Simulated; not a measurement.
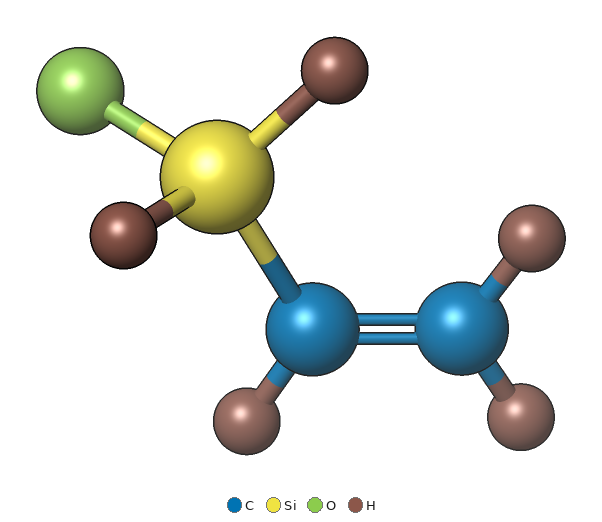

The species is neutral and a spin doublet. Computed geometry: PBE0-D4/def2-TZVP optimisation.

Q: Give the formula.

A: C₂H₅OSi, 9 atoms: 2 carbon, 5 hydrogen, 1 oxygen and 1 silicon.

Q: Describe its rings.

A: It has no ring.

Run time: the PBE0-D4/def2-TZVP relaxation behind this (9 atoms in its input) took 1.7 min of wall time on 4 threads of Arm Neoverse V1. The host was shared, so the time is rough. The program was a development build.
